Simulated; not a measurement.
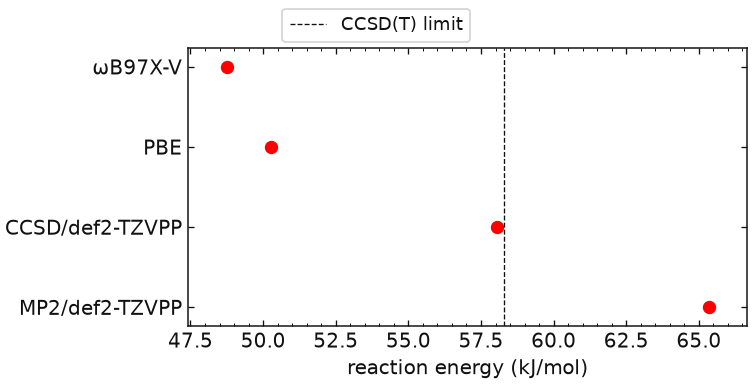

Electronic reaction energy of CH₆BGaTe (C[B]([GaH2])[TeH]) + PH₃ (P) → PH₃Te (P[TeH]) + CH₆BGa (C[BH][GaH2]) (SMILES in brackets) at several levels (functionals in def2-TZVPP unless a basis is named), isolated molecules at PBE0-D4 triple-zeta geometries, minima by their frequencies, no zero-point or thermal terms. The line is frozen-core CCSD(T) at the basis limit (MP2 extrapolated from triple and quadruple zeta, plus CCSD(T) less MP2 in a smaller set). No dispersion term is added to PBE. The distance of CCSD/def2-TZVPP and MP2/def2-TZVPP to the limit includes basis error. Core potentials past Kr. The limit lies 4.6 kJ/mol from CCSD(T)/def2-TZVPP, so the line itself is uncertain by a part of that.

**What range do the values span, the line included?**

From 48.7 kJ/mol (ωB97X-V) to 65.3 kJ/mol (MP2/def2-TZVPP).

**Give the values.**

| level | kJ/mol | less CCSD(T) limit |
| --- | --- | --- |
| ωB97X-V | 48.7 | −9.6 |
| PBE | 50.3 | −8.0 |
| CCSD/def2-TZVPP | 58.0 | −0.3 |
| MP2/def2-TZVPP | 65.3 | 7.0 |
| CCSD(T) limit | 58.3 | 0.0 |

Caveats: no scalar relativity up to krypton; outer-core shells are correlated without core-valence functions, which makes the correlated values less sure; spin-orbit coupling is left out, and with Te it can shift these values.
